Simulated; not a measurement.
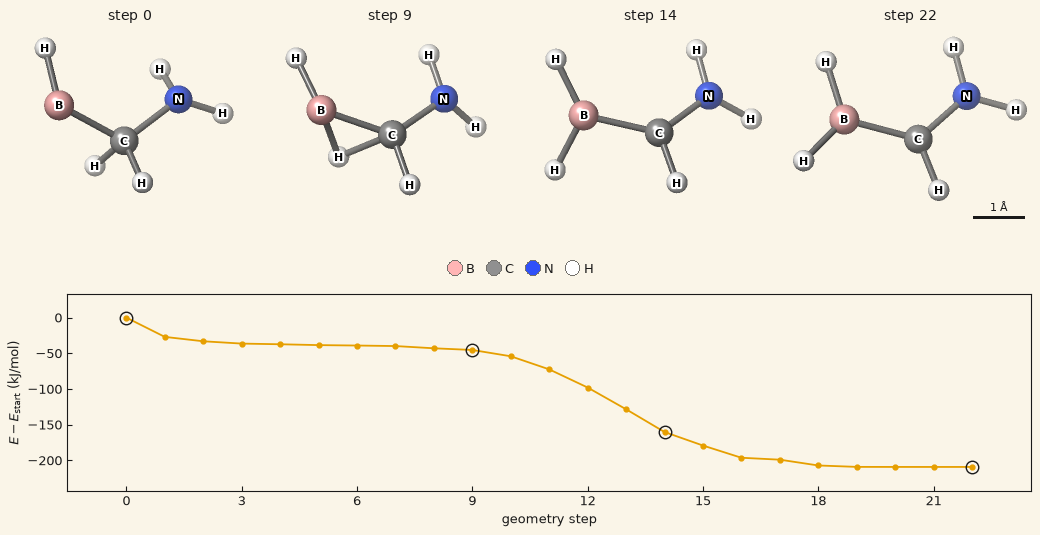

Frames of a relaxation of CH₅BN (multiplicity 2), marked on the history of the run. Style: ball-and-stick. Shown at a tilt.

Theory: UKS PBE-D4/def2-SVP. (force threshold 0.03 eV/Å; at most 250 steps)

### Describe the path.

An H atom moves most after the best rigid fit: 1.93 Å. By element the largest moves are H 1.93 Å, B 0.58 Å, C 0.31 Å, N 0.24 Å. Near-neighbour distances that change, for instance: C–H 1.126 → 2.375 Å, B–H 1.957 → 1.217 Å, C–N 1.415 → 1.357 Å, B–C 1.556 → 1.515 Å. New bonds form, among them: B–H (1.96 → 1.22 Å). Bonds break, among them: C–H (1.13 → 2.38 Å). Among the angles between lasting bonds that change: H–N–H 97.4° → 117.2°, C–N–H 107.8° → 119.6°, B–C–H 113.5° → 123.3°. After 22 geometry steps the energy has fallen by 209.1 kJ/mol. The largest force component goes from 2 to 0.0019 eV/Å. From step 0 to 9: an H atom moves most (0.45 Å), energy −45.3 kJ/mol. From step 9 to 14: an H atom moves most (0.96 Å), energy −114.9 kJ/mol. From step 14 to 22: an H atom moves most (0.69 Å), energy −48.9 kJ/mol.

| step | E − E(0), kJ/mol | largest force component, eV/Å |
| --- | --- | --- |
| 0 | 0.00 | 2.0050 |
| 1 | -26.96 | 1.3948 |
| 2 | -33.10 | 1.0714 |
| 3 | -36.35 | 0.4092 |
| 4 | -37.29 | 0.2321 |
| 5 | -38.48 | 0.2846 |
| 6 | -39.06 | 0.4381 |
| 7 | -39.81 | 0.5188 |
| 8 | -42.93 | 0.5632 |
| 9 | -45.29 | 0.4617 |
| 10 | -54.11 | 0.8426 |
| 11 | -72.45 | 1.0550 |
| 12 | -97.89 | 1.1790 |
| 13 | -128.33 | 1.1106 |
| 14 | -160.20 | 1.0910 |
| 15 | -179.13 | 0.6805 |
| 16 | -196.26 | 0.5791 |
| 17 | -198.96 | 1.3605 |
| 18 | -207.07 | 0.2761 |
| 19 | -209.05 | 0.1106 |
| 20 | -209.11 | 0.0580 |
| 21 | -209.12 | 0.0341 |
| 22 | -209.13 | 0.0019 |

Time and hardware: the run behind this (8 atoms in its input) took 43 s (wall time) on 2 threads of Intel Xeon Platinum 8259CL. Launch command: `dft run in.yaml --threads 2 --pin off --events-out ev --progress --plain --max-ram 4352MiB`. The host was shared, so the time is rough. The program was a development build.
